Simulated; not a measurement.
# CH2AlFO2S: molecular dynamics

Purpose: to follow the molecule's vibrations and see whether its bonds hold. The start is relaxed first. Runs: 319 steps of 1 fs under a Langevin thermostat at 200 K; 400 steps of 0.5 fs at constant energy (fourth-order Milne integrator), with velocities drawn for 1000 K. SMILES of the start: O[C](=S)[Al]([OH])[F].

All numbers below are computed with an electronic-structure code (RKS BLYP/STO-3G).

**1. The structure to begin with**

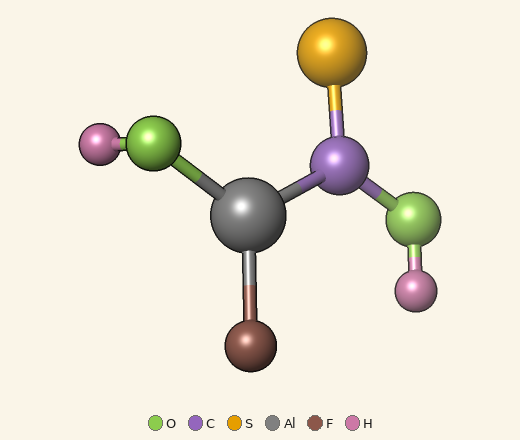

The starting structure, seen from a chosen angle (oxygen green, carbon purple, sulfur amber, aluminium grey, fluorine brown, hydrogen pink).

Coordinates:

```xyz
8

O     0.6108   -1.8500    1.1248
C     0.7970   -0.7617    0.2278
S     2.1648   -0.7135   -0.6281
Al   -0.4509    0.6873   -0.0289
O    -0.1809    2.0358   -1.2184
F    -2.0753    0.6585    0.8890
H    -0.2705   -1.8506    1.6502
H    -0.5028    1.7371   -2.0721
```

**2. Preparing the start**

Input file input.yaml:

```yaml
crystal:
  periodic: [false, false, false]
  atoms:
    - { symbol: O, position_ang: [0.6108, -1.85, 1.1248] }
    - { symbol: C, position_ang: [0.797, -0.7617, 0.2278] }
    - { symbol: S, position_ang: [2.1648, -0.7135, -0.6281] }
    - { symbol: Al, position_ang: [-0.4509, 0.6873, -0.0289] }
    - { symbol: O, position_ang: [-0.1809, 2.0358, -1.2184] }
    - { symbol: F, position_ang: [-2.0753, 0.6585, 0.889] }
    - { symbol: H, position_ang: [-0.2705, -1.8506, 1.6502] }
    - { symbol: H, position_ang: [-0.5028, 1.7371, -2.0721] }
basis:
  gaussian: { orbitals: STO-3G }
hamiltonian:
  xc: blyp
relax:
  f_tol: 0.02
  max_steps: 40
scf:
  lower_state_search: "off"
```

On the command line:

```bash
$ dft run input.yaml --threads 1 --pin off --max-ram 2048MiB --backend cpu --events-out ev --progress --plain --runs-dir out
```

Standard output, cut to the lines that bear on the results:

```text
Warning: RAYON_NUM_THREADS=1 ignored (pool sized by the plan → 1); use --threads N
[...]
Functional definition: BLYP
[...]
551 factors; integrals over basis functions are off by at most 2.0e-5 eV
[...]
mean field -24999.37982739 eV, -918.7102634682 hartree, gradient 4.4e-6 eV, S^2 0.000000; 0 other end points of the search recorded, 0 dependent functions left out
[...]
reference -24999.38006739 eV, -918.7102722882 hartree; 31, 31 occupied and 9, 9 virtual orbitals, 551 factors
relax step   1: F+E_penalty+E_count = -24999.37982739 eV  Δ(F+E_penalty+E_count) = +0.000e0 eV  max|allowed force component| = 5.502e0 eV/Å  Δτ_max = 0.0000 Å  (17 SCF iters, accepted)
[...]
relax step   3: F+E_penalty+E_count = -25000.46985714 eV  Δ(F+E_penalty+E_count) = -1.579e-1 eV  max|allowed force component| = 2.376e0 eV/Å  Δτ_max = 0.1866 Å  (28 SCF iters, accepted)
[...]
relax step   5: F+E_penalty+E_count = -25000.74383239 eV  Δ(F+E_penalty+E_count) = -1.288e-1 eV  max|allowed force component| = 1.665e0 eV/Å  Δτ_max = 0.1940 Å  (28 SCF iters, accepted)
[...]
relax step   7: F+E_penalty+E_count = -25000.87611236 eV  Δ(F+E_penalty+E_count) = -4.456e-2 eV  max|allowed force component| = 5.126e-1 eV/Å  Δτ_max = 0.0561 Å  (20 SCF iters, accepted)
[...]
relax step   9: F+E_penalty+E_count = -25000.88994812 eV  Δ(F+E_penalty+E_count) = -3.575e-3 eV  max|allowed force component| = 7.891e-2 eV/Å  Δτ_max = 0.0207 Å  (21 SCF iters, accepted)
[...]
relax step  10: F+E_penalty+E_count = -25000.89412180 eV  Δ(F+E_penalty+E_count) = -4.174e-3 eV  max|allowed force component| = 1.313e-1 eV/Å  Δτ_max = 0.0385 Å  (21 SCF iters, accepted)
[...]
relax step  11: F+E_penalty+E_count = -25000.90269713 eV  Δ(F+E_penalty+E_count) = -8.575e-3 eV  max|allowed force component| = 1.872e-1 eV/Å  Δτ_max = 0.0499 Å  (21 SCF iters, accepted)
[...]
553 factors; integrals over basis functions are off by at most 2.7e-5 eV
[...]
mean field -25000.92765413 eV, -918.7671450518 hartree, gradient 3.8e-6 eV, S^2 0.000000; 0 other end points of the search recorded, 0 dependent functions left out
[...]
reference -25000.92788443 eV, -918.7671535153 hartree; 31, 31 occupied and 9, 9 virtual orbitals, 553 factors
```

**3. More of the same log: start relaxed**

The log, continued, cut to the lines that bear on the results:

```text
relax step  12: F+E_penalty+E_count = -25000.92765413 eV  Δ(F+E_penalty+E_count) = -2.496e-2 eV  max|allowed force component| = 2.813e-1 eV/Å  Δτ_max = 0.0786 Å  (20 SCF iters, accepted)
[...]
relax step  14: F+E_penalty+E_count = -25001.14555444 eV  Δ(F+E_penalty+E_count) = -1.365e-1 eV  max|allowed force component| = 6.346e-1 eV/Å  Δτ_max = 0.1296 Å  (21 SCF iters, accepted)
[...]
relax step  16: F+E_penalty+E_count = -25001.23774671 eV  Δ(F+E_penalty+E_count) = -1.973e-2 eV  max|allowed force component| = 1.024e0 eV/Å  Δτ_max = 0.2000 Å  (28 SCF iters, accepted)
[...]
relax step  18: F+E_penalty+E_count = -25001.31102304 eV  Δ(F+E_penalty+E_count) = -7.328e-2 eV  max|allowed force component| = 1.588e-1 eV/Å  Δτ_max = 0.0564 Å  (23 SCF iters, accepted)
[...]
Total energy: -25001.31211193 eV, -918.7812736153 hartree
Atom 0 at     0.357405    -1.570887     1.186701 Å, force     0.003608    -0.000335    -0.002728 eV/Å
Atom 1 at     0.936920    -0.868945     0.084753 Å, force    -0.004100     0.000260     0.002185 eV/Å
Atom 2 at     2.366275    -1.317642    -0.598500 Å, force     0.001357    -0.000528    -0.000168 eV/Å
Atom 3 at    -0.383211     0.549665    -0.222035 Å, force    -0.001725    -0.002032     0.002807 eV/Å
Atom 4 at    -0.951070     1.933904    -1.077729 Å, force     0.002875    -0.004014     0.001268 eV/Å
Atom 5 at    -1.438883     0.081022     1.029185 Å, force     0.000263     0.000963    -0.001129 eV/Å
Atom 6 at    -0.569573    -0.973905     1.343809 Å, force    -0.001045     0.004879    -0.002915 eV/Å
Atom 7 at    -0.225664     2.109687    -1.801884 Å, force    -0.001234     0.000807     0.000680 eV/Å
Dipole moment:    -0.379296     0.551725    -0.222594 e Å
Checks for a lower state left out: stability, starts, cluster_reference, orbital_swaps, neighbouring_geometries, increment
```

Wall time 45 s (1 thread of an x86-64 CPU, shared host); peak memory 0.18 GiB.

Step by step:

```csv
step,energy from step 1 (eV),largest force component (eV/Å)
1,0.0000,5.5022
2,-0.9321,2.1629
3,-1.0900,2.3756
4,-1.2352,2.2087
5,-1.3640,1.6649
6,-1.4517,1.3822
7,-1.4963,0.5126
8,-1.5065,0.2945
9,-1.5101,0.0789
10,-1.5143,0.1313
11,-1.5229,0.1872
12,-1.5478,0.2813
13,-1.6292,0.4008
14,-1.7657,0.6346
15,-1.8382,0.5792
16,-1.8579,1.0239
17x,-1.8489,1.1483
18,-1.9312,0.1588
19,-1.9319,0.0389
20,-1.9320,0.0237
21,-1.9321,0.0049
```

Step 1 is the start. 1 step was tried and not accepted (marked x).

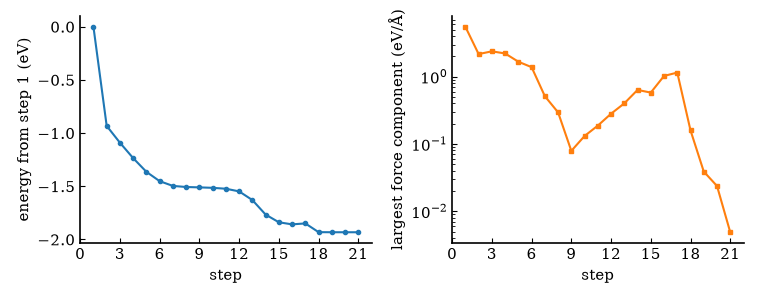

How energy and force went from step to step.

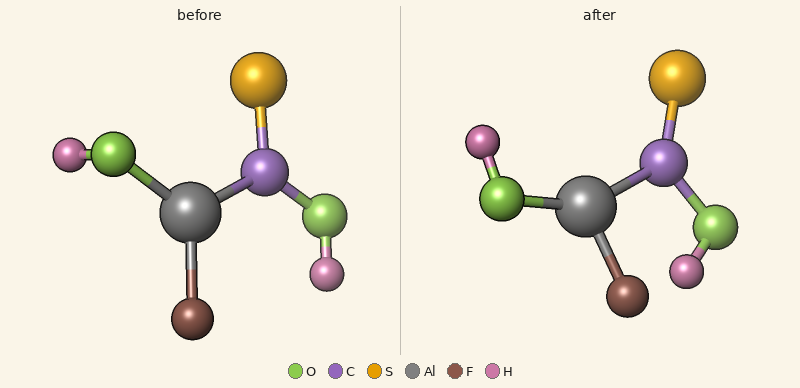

Before and after, at one scale.

After: Bond lengths: O1–C2 1.429 Å, C2–S3 1.647 Å, C2–Al4 1.962 Å, Al4–O5 1.724 Å, Al4–F6 1.703 Å, O1–H7 1.114 Å, O5–H8 1.040 Å. Angles: O1–C2–S3 122.6°, O1–C2–Al4 101.7°, S3–C2–Al4 135.7°, C2–O1–H7 100.5°, C2–Al4–O5 151.6°, C2–Al4–F6 95.9°, O5–Al4–F6 112.4°, Al4–O5–H8 104.6°.

**4. Run 1**

319 steps of 1 fs under a Langevin thermostat at 200 K, from the relaxed start. H is given a mass of 3.016 u.

Input file input.yaml:

```yaml
crystal:
  periodic: [false, false, false]
  atoms:
    - { symbol: O, position_ang: [0.357405, -1.570887, 1.186701] }
    - { symbol: C, position_ang: [0.93692, -0.868945, 0.084753] }
    - { symbol: S, position_ang: [2.366275, -1.317642, -0.5985] }
    - { symbol: Al, position_ang: [-0.383211, 0.549665, -0.222035] }
    - { symbol: O, position_ang: [-0.95107, 1.933904, -1.077729] }
    - { symbol: F, position_ang: [-1.438883, 0.081022, 1.029185] }
    - { symbol: H, position_ang: [-0.569573, -0.973905, 1.343809] }
    - { symbol: H, position_ang: [-0.225664, 2.109687, -1.801884] }
basis:
  gaussian: { orbitals: STO-3G }
hamiltonian:
  xc: blyp
md:
  timestep: 1.0
  n_steps: 319
  ensemble: nvt_langevin
  temperature: 200.0
  initial_velocities: maxwell_boltzmann
  seed: 28323
  friction: 0.001
  masses: [{ species: H, mass: 3.016 }]
scf:
  lower_state_search: "off"
```

On the command line:

```bash
$ dft run input.yaml --threads 1 --pin off --max-ram 2048MiB --backend cpu --events-out ev --progress --plain --runs-dir out
```

Standard output, cut to the lines that bear on the results:

```text
Warning: RAYON_NUM_THREADS=1 ignored (pool sized by the plan → 1); use --threads N
[...]
[... 1 set-up line as earlier in the session ...]
[...]
559 factors; integrals over basis functions are off by at most 1.6e-5 eV
[...]
mean field -25001.31185928 eV, -918.7812643308 hartree, gradient 7.7e-6 eV, S^2 0.000000; 0 other end points of the search recorded, 0 dependent functions left out
[...]
reference -25001.31209209 eV, -918.7812728864 hartree; 31, 31 occupied and 9, 9 virtual orbitals, 559 factors
md step     0: t =     0.00 fs  T =   175.0 K  F+E_penalty+E_count = -25001.31185928 eV  E_kin = 0.180964 eV  (14 SCF iters)
[...]
md step    23: t =    23.00 fs  T =   101.6 K  F+E_penalty+E_count = -25001.23311641 eV  E_kin = 0.105062 eV  (24 SCF iters)
[...]
md step    46: t =    46.00 fs  T =    82.9 K  F+E_penalty+E_count = -25001.21269857 eV  E_kin = 0.085691 eV  (22 SCF iters)
[...]
md step    69: t =    69.00 fs  T =    91.6 K  F+E_penalty+E_count = -25001.20551957 eV  E_kin = 0.094772 eV  (23 SCF iters)
[...]
md step    92: t =    92.00 fs  T =   106.7 K  F+E_penalty+E_count = -25001.21301082 eV  E_kin = 0.110368 eV  (24 SCF iters)
md step    93: t =    93.00 fs  T =    94.1 K  F+E_penalty+E_count = -25001.20621178 eV  E_kin = 0.097339 eV  (24 SCF iters)
```

**5. The log goes on: dynamics from the start**

Output, continued, cut to the lines that bear on the results:

```text
md step    94: t =    94.00 fs  T =    91.0 K  F+E_penalty+E_count = -25001.20237332 eV  E_kin = 0.094064 eV  (24 SCF iters)
[...]
md step   125: t =   125.00 fs  T =   134.8 K  F+E_penalty+E_count = -25001.24227009 eV  E_kin = 0.139373 eV  (22 SCF iters)
[...]
md step   156: t =   156.00 fs  T =    97.9 K  F+E_penalty+E_count = -25001.19700514 eV  E_kin = 0.101241 eV  (25 SCF iters)
[...]
md step   187: t =   187.00 fs  T =   143.9 K  F+E_penalty+E_count = -25001.23234684 eV  E_kin = 0.148854 eV  (22 SCF iters)
[...]
md step   216: t =   216.00 fs  T =   176.2 K  F+E_penalty+E_count = -25001.23772089 eV  E_kin = 0.182193 eV  (23 SCF iters)
md step   217: t =   217.00 fs  T =   164.7 K  F+E_penalty+E_count = -25001.22835548 eV  E_kin = 0.170285 eV  (23 SCF iters)
```

**6. The log goes on: dynamics from the start**

Output, continued, cut to the lines that bear on the results:

```text
md step   218: t =   218.00 fs  T =   151.4 K  F+E_penalty+E_count = -25001.21300248 eV  E_kin = 0.156596 eV  (23 SCF iters)
[...]
md step   243: t =   243.00 fs  T =   126.0 K  F+E_penalty+E_count = -25001.18840649 eV  E_kin = 0.130314 eV  (23 SCF iters)
[...]
md step   268: t =   268.00 fs  T =   136.0 K  F+E_penalty+E_count = -25001.21522104 eV  E_kin = 0.140635 eV  (24 SCF iters)
[...]
md step   293: t =   293.00 fs  T =    75.8 K  F+E_penalty+E_count = -25001.15638033 eV  E_kin = 0.078362 eV  (23 SCF iters)
[...]
md step   318: t =   318.00 fs  T =   150.8 K  F+E_penalty+E_count = -25001.21663374 eV  E_kin = 0.155956 eV  (24 SCF iters)
[...]
md step   319: t =   319.00 fs  T =   147.7 K  F+E_penalty+E_count = -25001.21301008 eV  E_kin = 0.152730 eV  (24 SCF iters)
Total energy: -25001.21323955 eV, -918.7776401225 hartree
Atom 0 at     0.093446    -1.560227     1.343373 Å, force     1.068760    -1.009012    -0.198784 eV/Å
Atom 1 at     0.814877    -0.889682     0.282386 Å, force    -1.470466     0.551861     0.924183 eV/Å
Atom 2 at     2.155015    -1.461522    -0.433287 Å, force     0.678303    -0.512873    -0.282261 eV/Å
Atom 3 at    -0.257001     0.738195     0.157413 Å, force     0.289180     0.091612    -0.187113 eV/Å
Atom 4 at    -0.402279     2.352352    -0.432352 Å, force     0.406802    -0.125623    -0.361635 eV/Å
Atom 5 at    -1.351791     0.354924     1.373556 Å, force    -0.645058     0.150559     0.480511 eV/Å
Atom 6 at    -0.710651    -0.867698     1.618251 Å, force     0.005666     0.551347    -0.513535 eV/Å
Atom 7 at     0.399147     2.351574    -1.113920 Å, force    -0.333187     0.302129     0.138634 eV/Å
Dipole moment:    -0.304005     0.544500    -0.166976 e Å
Checks for a lower state left out: stability, starts, cluster_reference, orbital_swaps, neighbouring_geometries, increment
```

It took 9.3 min on 1 thread of an x86-64 CPU, shared host; peak memory 0.1 GiB.

**7. What the atoms did**

The trajectory, every 23 steps (energies from step 0):

```csv
time (fs),T (K),potential energy change (meV/atom)
0.0,175,0.0
23.0,102,9.8
46.0,83,12.4
69.0,92,13.3
92.0,107,12.4
115.0,87,13.0
138.0,142,8.0
161.0,129,11.1
184.0,133,11.3
207.0,110,16.5
230.0,113,17.4
253.0,123,14.6
276.0,181,7.7
299.0,131,11.9
319.0,148,12.4
```

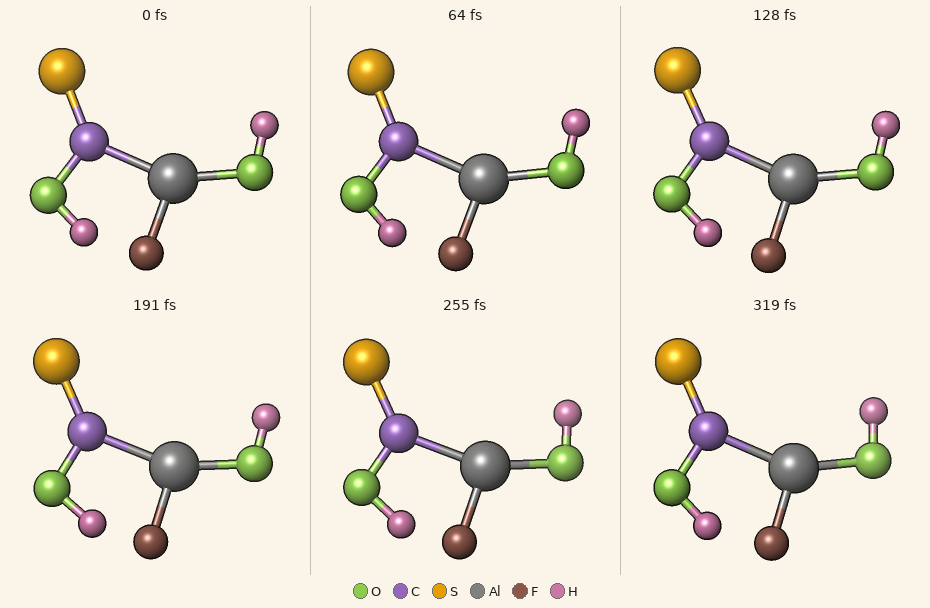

Six frames of the run, seen from a chosen angle. Sticks join atoms within a bonding distance in each frame.

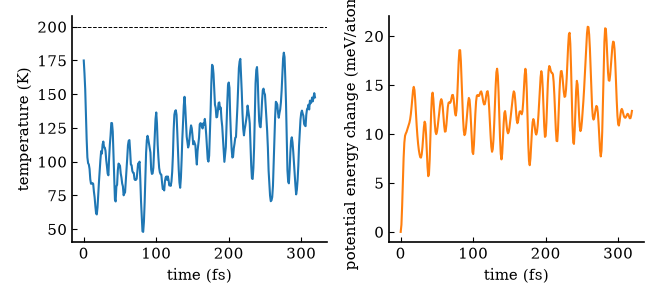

Traces against time; each panel has its own scale. The dashed line is the set temperature.

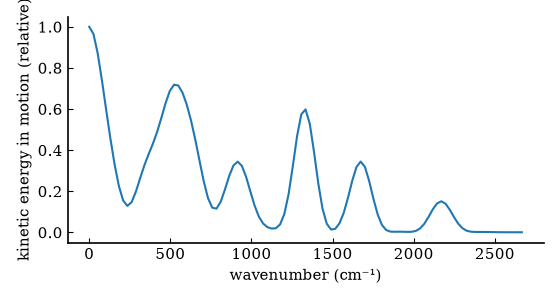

Power spectrum of the mass-weighted velocities; a run of 319 fs resolves no finer than about 210 cm⁻¹.

Maxima of the velocity power spectrum (cm⁻¹, relative height; resolution about 210 cm⁻¹): 520 (72), 910 (34), 1330 (60), 1670 (34).

**8. Positions and forces**

Extended XYZ, with forces in eV/Å:

```xyz
8
time_fs=40.0 T=122 dE=0.0592
O     0.293   -1.628    1.096    0.003   -0.365    0.175
C     0.922   -0.879    0.057   -0.834    0.341    0.265
S     2.338   -1.351   -0.583    0.909   -0.208   -0.502
Al   -0.359    0.593   -0.181    0.449   -0.659    0.344
O    -0.948    1.921   -1.058    0.128    0.624   -0.835
F    -1.376    0.179    1.099   -0.199   -0.299    0.179
H    -0.602   -1.024    1.290   -0.138    0.419    0.133
H    -0.264    1.993   -1.851   -0.318    0.148    0.242
8
time_fs=80.0 T=59 dE=0.1396
O     0.205   -1.686    1.118    0.264    0.145   -0.413
C     0.871   -0.930    0.117    1.540    0.078   -1.132
S     2.337   -1.367   -0.603   -1.458    0.244    0.793
Al   -0.318    0.664   -0.140   -0.073   -0.791    0.620
O    -0.936    1.970   -1.077   -0.568   -0.053    0.726
F    -1.337    0.209    1.181    0.197    0.115   -0.638
H    -0.631   -0.988    1.273   -0.484    0.176    0.675
H    -0.286    2.081   -1.856    0.582    0.085   -0.631
8
time_fs=120.0 T=82 dE=0.1150
O     0.193   -1.605    1.085    0.826   -0.740    0.005
C     0.921   -0.874    0.078   -1.853    0.482    1.062
S     2.287   -1.432   -0.569    1.237   -0.423   -0.691
Al   -0.302    0.651   -0.077    0.161   -0.654    0.584
O    -0.884    1.967   -0.957   -0.187    1.049   -0.847
F    -1.381    0.241    1.202    0.443    0.129   -0.505
H    -0.616   -0.924    1.358   -0.401    0.374   -0.020
H    -0.213    2.176   -1.733   -0.226   -0.217    0.412
8
time_fs=160.0 T=128 dE=0.0914
O     0.242   -1.646    1.234   -0.304    0.199    0.310
C     0.853   -0.911    0.195    1.311    0.078   -1.006
S     2.242   -1.480   -0.534   -0.635    0.343    0.210
Al   -0.295    0.711   -0.045    0.138   -0.746    0.212
O    -0.841    2.119   -0.872   -0.187   -0.067    0.241
F    -1.387    0.228    1.154    0.062   -0.198    0.355
H    -0.572   -0.954    1.468   -0.674    0.271   -0.012
H    -0.159    2.260   -1.631    0.289    0.118   -0.311
8
time_fs=199.0 T=157 dE=0.0776
O     0.197   -1.508    1.344    1.127   -0.843   -0.312
C     0.904   -0.904    0.243   -0.838    0.166    0.372
S     2.226   -1.524   -0.514   -0.063   -0.080    0.277
Al   -0.257    0.660   -0.009   -0.149   -0.002    0.094
O    -0.751    2.153   -0.703    0.451    0.155   -0.434
F    -1.418    0.238    1.166   -0.183    0.165    0.070
H    -0.679   -0.845    1.487   -0.031    0.267   -0.155
H     0.025    2.330   -1.385   -0.313    0.172    0.087
8
time_fs=239.0 T=170 dE=0.0719
O     0.291   -1.518    1.415    0.057   -0.208   -0.245
C     0.853   -0.892    0.247    0.217   -0.407    0.210
S     2.195   -1.525   -0.469    0.009    0.133   -0.057
Al   -0.302    0.656   -0.007   -0.028    0.606   -0.143
O    -0.579    2.267   -0.602    0.111   -0.177   -0.056
F    -1.401    0.247    1.220   -0.091   -0.058    0.048
H    -0.623   -0.927    1.561   -0.071    0.555   -0.100
H     0.157    2.520   -1.305   -0.203   -0.444    0.344
8
time_fs=279.0 T=144 dE=0.1060
O     0.234   -1.526    1.408    0.161   -0.370   -0.090
C     0.817   -0.893    0.265    1.231   -0.694   -0.602
S     2.200   -1.515   -0.463   -1.125    0.557    0.578
Al   -0.326    0.660    0.048    0.139    1.309   -0.435
O    -0.433    2.321   -0.492   -0.440   -0.685    0.514
F    -1.415    0.342    1.304    0.157   -0.428    0.014
H    -0.637   -0.889    1.562   -0.439    0.515    0.246
H     0.299    2.478   -1.201    0.317   -0.205   -0.226
8
time_fs=319.0 T=148 dE=0.0988
O     0.093   -1.560    1.343    1.069   -1.009   -0.199
C     0.815   -0.890    0.282   -1.470    0.552    0.924
S     2.155   -1.462   -0.433    0.678   -0.513   -0.282
Al   -0.257    0.738    0.157    0.289    0.092   -0.187
O    -0.402    2.352   -0.432    0.407   -0.126   -0.362
F    -1.352    0.355    1.374   -0.645    0.151    0.480
H    -0.711   -0.868    1.618    0.006    0.551   -0.513
H     0.399    2.352   -1.114   -0.333    0.302    0.139
```

Reading of run 1. Against a set 200 K the second half averages 129 K with a spread of 25 K; 14 meV/atom has gone into potential energy, and a thermostat that acts over some 1000 fs has not made it up in 319 fs. No bond forms or breaks.

**9. Run 2**

400 steps of 0.5 fs at constant energy (fourth-order milne integrator), with velocities drawn for 1000 K, starting from the last frame of an earlier run, with new velocities.

Input file input.yaml:

```yaml
crystal:
  periodic: [false, false, false]
  atoms:
    - { symbol: O, position_ang: [0.093446, -1.560227, 1.343373] }
    - { symbol: C, position_ang: [0.814877, -0.889682, 0.282386] }
    - { symbol: S, position_ang: [2.155015, -1.461522, -0.433287] }
    - { symbol: Al, position_ang: [-0.257001, 0.738195, 0.157413] }
    - { symbol: O, position_ang: [-0.402279, 2.352352, -0.432352] }
    - { symbol: F, position_ang: [-1.351791, 0.354924, 1.373556] }
    - { symbol: H, position_ang: [-0.710651, -0.867698, 1.618251] }
    - { symbol: H, position_ang: [0.399147, 2.351574, -1.11392] }
basis:
  gaussian: { orbitals: STO-3G }
hamiltonian:
  xc: blyp
md:
  timestep: 0.5
  n_steps: 400
  ensemble: nve_milne
  temperature: 1000.0
  initial_velocities: maxwell_boltzmann
  seed: 475916
scf:
  lower_state_search: "off"
```

On the command line:

```bash
$ dft run input.yaml --threads 1 --pin off --max-ram 2048MiB --backend cpu --events-out ev --progress --plain --runs-dir out
```

Standard output, cut to the lines that bear on the results:

```text
Warning: RAYON_NUM_THREADS=1 ignored (pool sized by the plan → 1); use --threads N
[...]
[... 1 set-up line as earlier in the session ...]
[...]
559 factors; integrals over basis functions are off by at most 1.4e-5 eV
[...]
mean field -25001.21301650 eV, -918.7776319256 hartree, gradient 4.3e-6 eV, S^2 0.000000; 0 other end points of the search recorded, 0 dependent functions left out
[...]
reference -25001.21324520 eV, -918.7776403300 hartree; 31, 31 occupied and 9, 9 virtual orbitals, 559 factors
md step     0: t =     0.00 fs  T =  1000.0 K  F+E_penalty+E_count = -25001.21301650 eV  E_kin = 0.775560 eV  conserved = -25000.43745651 eV  (15 SCF iters)
[...]
md step    20: t =    10.00 fs  T =   458.3 K  F+E_penalty+E_count = -25000.79284365 eV  E_kin = 0.355430 eV  conserved = -25000.43741389 eV  (24 SCF iters)
[...]
md step    40: t =    20.00 fs  T =   577.7 K  F+E_penalty+E_count = -25000.88548940 eV  E_kin = 0.448077 eV  conserved = -25000.43741239 eV  (23 SCF iters)
[...]
md step    60: t =    30.00 fs  T =   325.5 K  F+E_penalty+E_count = -25000.68984519 eV  E_kin = 0.252427 eV  conserved = -25000.43741854 eV  (23 SCF iters)
[...]
md step    78: t =    39.00 fs  T =   620.1 K  F+E_penalty+E_count = -25000.91833226 eV  E_kin = 0.480916 eV  conserved = -25000.43741618 eV  (23 SCF iters)
md step    79: t =    39.50 fs  T =   573.0 K  F+E_penalty+E_count = -25000.88178729 eV  E_kin = 0.444382 eV  conserved = -25000.43740573 eV  (23 SCF iters)
```

(Continued in part 2 of 2.)
